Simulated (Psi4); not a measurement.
# CH4As (SMILES [CH2][AsH2]): levels of theory compared

Wanted: a comparison of 5 runs (UTPSS/STO-3G, UB3LYP/6-31G*, UB1B95/6-311G**, UBLYP/def2-TZVP) of CH4As. 

The calculation is run with Psi4 1.11.

### 1 The system as given

CH4As has 6 atoms, charge 0, and is taken as a doublet. SMILES: `[CH2][AsH2]`. Geometry: a GFN2-xTB relaxation, a rough one for these elements and not checked as a minimum.

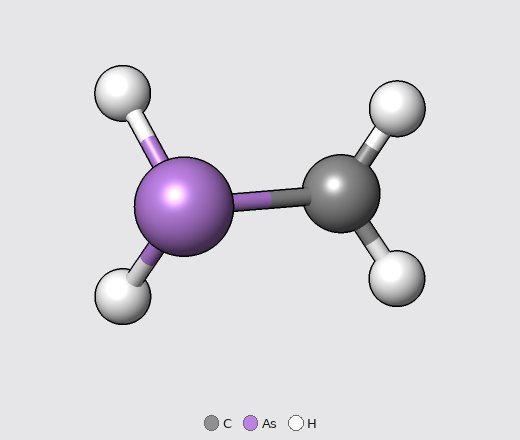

Viewed from a chosen angle; carbon grey, arsenic purple, hydrogen white.

### 2 Energy and gradient at UTPSS/STO-3G (run 1)

ch4as.dat reads:

```
memory 1600 MB

molecule {
  0 2
  C
  As 1 1.879338
  H 1 1.081 2 118.9339
  H 1 1.081321 3 113.70741 2 147.81406
  H 2 1.499085 1 96.88757 3 -153.25375
  H 2 1.499016 5 92.4067 1 -97.2114
  symmetry c1
  no_reorient
  no_com
}

set reference uks
set puream true
set e_convergence 1e-09
set d_convergence 1e-08
set scf_type pk
set dft_radial_points 99
set dft_spherical_points 590
set maxiter 200

E, wfn = gradient('tpss/STO-3G', return_wfn=True)
```

On the command line:

```bash
$ psi4 -n 1 ch4as.dat ch4as.out
```

ch4as.out:

```text
Psi4 1.11 release

gradient() will perform analytic gradient computation.

   => Loading Basis Set <=

    Name: STO-3G
    Role: ORBITAL
    Keyword: BASIS

         ---------------------------------------------------------
                                   SCF
                              UKS Reference
                        1 Threads,   1525 MiB Core
         ---------------------------------------------------------

  ==> Geometry <==

    Molecular point group: c1
    Full point group: C1

    Geometry (in Angstrom), charge = 0, multiplicity = 2:

[... 138 lines left out ...]
   @UKS iter   1: -2250.28729115829401   -2.08714e+00   2.01481e-02 DIIS/ADIIS
[... 4 lines left out ...]
   @UKS iter   6: -2250.52722967919408   -3.92830e-05   4.22763e-05 DIIS
[... 4 lines left out ...]
   @UKS iter  11: -2250.52723196094576   -6.82121e-12   2.42172e-08 DIIS
[... 12 lines left out ...]
   @S^2 Observed:                7.538238212E-01
[... 48 lines left out ...]
    Nuclear Repulsion Energy =            102.1547698846895713
[... 4 lines left out ...]
    VV10 Nonlocal Energy =                  0.0000000000000000
[... 119 lines left out ...]
    Weights Tolerance      =       1.00E-15
[... 1 line left out ...]
  -Total Gradient:
     Atom            X                  Y                   Z
    ------   -----------------  -----------------  -----------------
       1       -0.006148563064     0.002107828085    -0.014825752351
       2       -0.014739426324     0.004369353264    -0.005800752394
       3       -0.001223067645    -0.013518930086     0.007385918020
       4        0.006355359685     0.011719427991     0.007257338776
       5        0.005659478369    -0.009746920190     0.003005332230
       6        0.010077920384     0.005075207287     0.002994367864

	total time  =          3 seconds =       0.05 minutes

    Psi4 run time: 0:00:30.10
```

Wall time 32 s (1 thread of Intel Xeon Platinum 8375C at 2.90GHz (Ice Lake), shared host); peak memory 0.71 GiB.

### 3 A single-point energy at UB3LYP/6-31G(d) (spherical functions) (run 2)

input.dat reads:

```
memory 1600 mb

molecule {
  0 2
  C
  As 1 R2
  H 1 R3 2 A3
  H 1 R4 3 A4 2 D4
  H 2 R5 1 A5 3 D5
  H 2 R6 5 A6 1 D6

  R2 = 1.879338
  R3 = 1.081
  A3 = 118.9339
  R4 = 1.081321
  A4 = 113.70741
  D4 = 147.81406
  R5 = 1.499085
  A5 = 96.88757
  D5 = -153.25375
  R6 = 1.499016
  A6 = 92.4067
  D6 = -97.2114
  symmetry c1
}

set globals {
  basis                6-31G*
  reference            uks
  puream               true
  e_convergence        1e-09
  d_convergence        1e-08
  scf_type             pk
  dft_radial_points    99
  dft_spherical_points 590
  maxiter              200
}

e_tot, wfn = energy('b3lyp', return_wfn=True)
oeprop(wfn, 'LOWDIN_CHARGES', 'QUADRUPOLE', 'WIBERG_LOWDIN_INDICES')
```

On the command line:

```bash
$ psi4 -i input.dat -o output.dat -n 1
```

output.dat:

```text
Psi4 1.11 release

   => Loading Basis Set <=

    Name: 6-31G*
    Role: ORBITAL
    Keyword: BASIS

         ---------------------------------------------------------
                                   SCF
                              UKS Reference
                        1 Threads,   1525 MiB Core
         ---------------------------------------------------------

  ==> Geometry <==

    Molecular point group: c1
    Full point group: C1

    Geometry (in Angstrom), charge = 0, multiplicity = 2:

[... 145 lines left out ...]
   @UKS iter   3: -2276.05214101139836   -1.66733e+00   2.01234e-03 ADIIS/DIIS
[... 5 lines left out ...]
   @UKS iter   9: -2276.05469958580488   -1.54055e-08   7.15777e-07 DIIS
[... 13 lines left out ...]
   @S^2 Expected:                7.500000000E-01
[... 55 lines left out ...]
    Nuclear Repulsion Energy =            102.1547698846895855
[... 5 lines left out ...]
    Total Energy =                      -2276.0546995874537970
[... 44 lines left out ...]
 Dipole Z            :          5.3889615           -5.5586961           -0.1697347
[... 70 lines left out ...]
    1     0.00000000000000     0.71300505427360     0.47606283531097     0.47605193545467     0.01418098281341
    2     0.71300505427360     0.00000000000000     0.01644386685988     0.01643072766694     0.48311323550403
    3     0.47606283531097     0.01644386685988     0.00000000000000     0.00463963099606     0.00355068371043
    4     0.47605193545467     0.01643072766694     0.00463963099606     0.00000000000000     0.00104970216344
    5     0.01418098281341     0.48311323550403     0.00355068371043     0.00104970216344     0.00000000000000
    6     0.01401430965184     0.48329803471109     0.00107349968875     0.00358847443101     0.00202829938502

                 6

    1     0.01401430965184
    2     0.48329803471109
    3     0.00107349968875
    4     0.00358847443101
    5     0.00202829938502
    6     0.00000000000000

  Atomic Valences:

 #  #
 Irrep: 1
      1:    3.308504626974881
      2:    3.373873287208164
      3:    0.998127828906899
      4:    0.998123109297827
      5:    1.012113861944488
      6:    1.012169110396406

    Psi4 run time: 0:00:11.43
```

Wall time 13 s (1 thread of Intel Xeon Platinum 8375C at 2.90GHz (Ice Lake), shared host); peak memory 0.68 GiB.

Run 3 isn't shown in full; the table further down has it.

### 4 The charge distribution at UB1B95/6-311G(d,p) (sfX2C, IEF-PCM benzene) (run 4)

ch4as.dat reads:

```
memory 1600 mb

molecule geom {
  0 2
  C
  As 1 1.879338
  H 1 1.081 2 118.9339
  H 1 1.081321 3 113.70741 2 147.81406
  H 2 1.499085 1 96.88757 3 -153.25375
  H 2 1.499016 5 92.4067 1 -97.2114
  symmetry c1
}

set {
  basis 6-311G**
  reference uks
  scf_type direct
  relativistic x2c
  pcm true
}

pcm = {
  Units = Angstrom
  Medium {
    SolverType = IEFPCM
    Solvent = Benzene
  }
  Cavity {
    Type = GePol
    RadiiSet = UFF
    Scaling = False
    Area = 0.4
    Mode = Implicit
  }
}

e, wfn = energy("b1b95", return_wfn=True)
oeprop(wfn, "ESP_AT_NUCLEI", "MBIS_CHARGES", "MULTIPOLE(3)", "NO_OCCUPATIONS", "LOWDIN_CHARGES", title="B1B95")
print_variables()
```

On the command line:

```bash
$ psi4 ch4as.dat ch4as.out -n 1
```

ch4as.out:

```text
Psi4 1.11 release

Relativistic analytic gradients are not implemented yet, re-routing to finite differences.
  PCM or DDX continuum solvation does not make use of molecular symmetry: further calculations in C1 point group.

   => Loading Basis Set <=

    Name: 6-311G**
    Role: ORBITAL
    Keyword: BASIS

         ---------------------------------------------------------
                                   SCF
                              UKS Reference
                        1 Threads,   1525 MiB Core
         ---------------------------------------------------------

  ==> Geometry <==

    Molecular point group: c1
    Full point group: C1

    Geometry (in Angstrom), charge = 0, multiplicity = 2:

[... 90 lines left out ...]
    Weights Tolerance      =       1.00E-15
[... 132 lines left out ...]
   @DF-UKS iter   4: -2298.66046574587199   -1.23150e-02   9.53680e-04 DIIS/ADIIS
[... 18 lines left out ...]
   @UKS iter  10: -2298.66421074109030   -2.29866e+03   3.57532e-06 DIIS
[... 14 lines left out ...]
   @S   Observed:                5.000000000E-01
[... 57 lines left out ...]
    Empirical Dispersion Energy =           0.0000000000000000
[... 46 lines left out ...]
 Dipole X            :         -1.4491845            1.4157277           -0.0334569
[... 161 lines left out ...]
  "SCF TOTAL ENERGY"            =>   -2298.664210746158
[... 5 lines left out ...]
  Array Variable Map:
  ----------------------------------------------------------------------------
  "B1B95 DIPOLE"                =>      -0.033456868251 ... -0.075724095800 1 by 3
  "B1B95 OCTUPOLE"              =>      -4.294656139103 ... 22.743260263295 1 by 10
  "B1B95 QUADRUPOLE"            =>     -20.186112503886 ... -18.989100964729 1 by 6
  "CURRENT DIPOLE"              =>      -0.033456868251 ... -0.075724095800 1 by 3
  "SCF DIPOLE"                  =>      -0.033456868251 ... -0.075724095800 1 by 3
  "SCF TOTAL ENERGIES"          =>   -2298.664210741090 ... -2298.664210746158 1 by 2

    Psi4 run time: 0:00:20.60
```

Run time: 22 s. Hardware: 1 thread of Intel Xeon Platinum 8375C at 2.90GHz (Ice Lake), shared host; peak memory 0.87 GiB.

Atomic charges (e):

```
atom  Löwdin    MBIS
  C1  -0.137  -0.524
 As2  +0.255  +0.194
  H3  -0.002  +0.185
  H4  -0.002  +0.185
  H5  -0.056  -0.019
  H6  -0.057  -0.020
```

### 5 Energy and forces at UBLYP/def2-TZVP (run 5)

job.json reads:

```json
{
  "schema_name": "qcschema_input",
  "schema_version": 1,
  "molecule": {
    "schema_name": "qcschema_molecule",
    "schema_version": 2,
    "symbols": ["C", "As", "H", "H", "H", "H"],
    "geometry": [-0.29251071, -1.60171297, 0.03720871, 1.08005407, 1.61890947, 0.63415429, -1.44395863, -2.46907836, 1.48456884, 0.77766009, -2.94166107, -1.07398805, 1.25988041, 2.41945415, -2.07728144, -1.38112524, 2.97408877, 0.99531875],
    "molecular_charge": 0,
    "molecular_multiplicity": 2,
    "fix_symmetry": "c1"
  },
  "driver": "gradient",
  "model": {
    "method": "blyp",
    "basis": "def2-TZVP"
  },
  "keywords": {
    "reference": "uks",
    "puream": true,
    "e_convergence": 1e-09,
    "d_convergence": 1e-08,
    "scf_type": "pk",
    "dft_radial_points": 99,
    "dft_spherical_points": 590,
    "maxiter": 200
  }
}
```

On the command line:

```bash
$ psi4 --qcschema job.json -n 1 --memory 1600MB
```

stdout:

```text
Psi4 1.11 release

gradient() will perform analytic gradient computation.

   => Loading Basis Set <=

    Name: DEF2-TZVP
    Role: ORBITAL
    Keyword: BASIS

         ---------------------------------------------------------
                                   SCF
                              UKS Reference
                        1 Threads,   1525 MiB Core
         ---------------------------------------------------------

  ==> Geometry <==

    Molecular point group: c1
    Full point group: C1

    Geometry (in Bohr), charge = 0, multiplicity = 2:

[... 139 lines left out ...]
   @UKS iter   2: -2272.02959058512306    2.75720e+00   5.17756e-02 ADIIS/DIIS
[... 5 lines left out ...]
   @UKS iter   8: -2276.34299777237311   -3.87987e-07   2.65203e-06 DIIS
[... 5 lines left out ...]
  Energy and wave function converged.
[... 55 lines left out ...]
    Final Occupation by Irrep:
[... 14 lines left out ...]
    Empirical Dispersion Energy =           0.0000000000000000
[... 120 lines left out ...]
    Weights Tolerance      =       1.00E-15
[... 1 line left out ...]
  -Total Gradient:
     Atom            X                  Y                   Z
    ------   -----------------  -----------------  -----------------
       1        0.002284372955     0.014171186426    -0.000400844405
       2       -0.013227396164    -0.005536846100    -0.010379817081
       3        0.005652475086     0.000762809944    -0.004130171409
       4       -0.002866134953     0.002456183506     0.005732770591
       5       -0.003462141640    -0.004344643723     0.013354596008
       6        0.011618430479    -0.007509222239    -0.004176740899

	total time  =         11 seconds =       0.18 minutes

    Psi4 run time: 0:00:39.43
```

The result, in JSON:

```text
{
 "driver": "gradient",
 "model": {
  "method": "blyp",
  "basis": "def2-TZVP"
 },
 "success": true,
 "return_result": [0.0022843729550888897, 0.014171186426408619, -0.00040084440536000687, -0.013227396163905364, -0.00553684610045109, -0.010379817080853532, 0.005652475086015268, 0.0007628099442414105, -0.004130171408768563, -0.002866134952967045, 0.002456183506173798, 0.00573277059140509, -0.0034621416399643933, -0.004344643722789192, 0.013354596007751879, 0.0116184304791902, -0.0075092222392475205, -0.004176740898837621],
 "properties": {
  "calcinfo_nbasis": 103,
  "calcinfo_nmo": 103,
  "calcinfo_nalpha": 22,
  "calcinfo_nbeta": 21,
  "calcinfo_natom": 6,
  "nuclear_repulsion_energy": 102.15476895588624,
  "return_energy": -2276.3429978456584,
  "return_gradient": [0.0022843729550888897, 0.014171186426408619, -0.00040084440536000687, -0.013227396163905364, -0.00553684610045109, -0.010379817080853532, 0.005652475086015268, 0.0007628099442414105, -0.004130171408768563, -0.002866134952967045, 0.002456183506173798, 0.00573277059140509, -0.0034621416399643933, -0.004344643722789192, 0.013354596007751879, 0.0116184304791902, -0.0075092222392475205, -0.004176740898837621],
  "scf_one_electron_energy": -3370.800328647086,
  "scf_two_electron_energy": 1082.2512900338102,
  "scf_xc_energy": -89.94872818826853,
  "scf_dipole_moment": [0.023308081466199226, -0.041976574792609966, 0.028573360142989834],
  "scf_total_energy": -2276.3429978456584,
  "scf_total_gradient": [0.0022843729550888897, 0.014171186426408619, -0.00040084440536000687, -0.013227396163905364, -0.00553684610045109, -0.010379817080853532, 0.005652475086015268, 0.0007628099442414105, -0.004130171408768563, -0.002866134952967045, 0.002456183506173798, 0.00573277059140509, -0.0034621416399643933, -0.004344643722789192, 0.013354596007751879, 0.0116184304791902, -0.0075092222392475205, -0.004176740898837621],
  "scf_iterations": 13
 }
}
```

Run time: 41 s. Hardware: 1 thread of Intel Xeon Platinum 8375C at 2.90GHz (Ice Lake), shared host; peak memory 0.77 GiB.

### 6 All runs side by side

```csv
run,level,task,Cartesian functions,integrals,energy (Eh),dipole moment (D),HOMO energy (eV),LUMO energy (eV),wall time
1,UTPSS/STO-3G,gradient,no,pk,-2250.527232,0.49,-2.30,0.89,32 s
2,UB3LYP/6-31G* (spherical functions),energy,no,pk,-2276.054700,0.44,-5.51,-1.73,13 s
3,UB3LYP/6-31G* (Cartesian functions),gradient,yes,pk,-2276.061643,0.44,-5.51,-1.73,20 s
4,"UB1B95/6-311G** (sfX2C, IEF-PCM benzene)",properties,no,direct,-2298.664211,0.21,-5.84,-1.72,22 s
5,UBLYP/def2-TZVP,gradient,no,pk,-2276.342998,0.14,-4.58,-2.97,41 s
```

### 7 Summary of results

```
                                 quantity           value
                      run 5: total energy  -2276.34300 Eh
                     run 5: dipole moment          0.14 D
run 5: HOMO energy (highest over α and β)        -4.58 eV
 run 5: LUMO energy (lowest over α and β)        -2.97 eV
                              run 5: ⟨S²⟩           0.753
          run 5: largest force on an atom      0.910 eV/Å
```

What this shows: The dipole moment runs from 0.14 D (UBLYP/def2-TZVP) to 0.49 D (UTPSS/STO-3G). Basis or surroundings differ between these two runs. Totals of different functionals can't be ranked against each other. All runs together took 2.1 min, the longest 41 s.
